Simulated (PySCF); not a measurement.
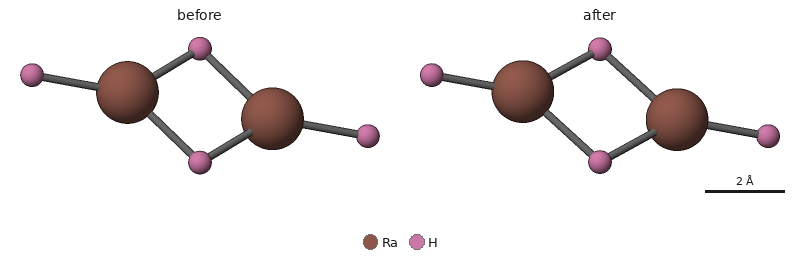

The structure of Ra$_{2}$H$_{4}$ before (left) and after (right) a relaxation, at one scale.

Style: ball-and-stick. Shown at a tilt.

Method: RKS TPSS, Ra CRENBL with ECP78, H def2-SVP; non-relativistic Hamiltonian with scalar-relativistic core potentials; density fitting (PySCF 2.14.0). Set-up: symmetry kept (D2h).

> Summarise the run.

The energy falls by 12.1 kJ/mol in 10 geometry steps. The largest force component goes from 1 to 0.00089 eV/Å. The largest moves after the best rigid fit, 0.12 Å, are those of Ra atoms. Largest moves by element: Ra 0.12 Å, H 0.01 Å. Some distances before and after: H–Ra 2.570 → 2.451 Å, H–Ra 2.570 → 2.656 Å. Among the angles between lasting bonds that change: H–Ra–H 81.1° → 77.1°, Ra–H–Ra 98.9° → 102.9°. The run took 36 s on 2 threads of Arm Neoverse V1 (shared host), peak memory 0.62 GiB.
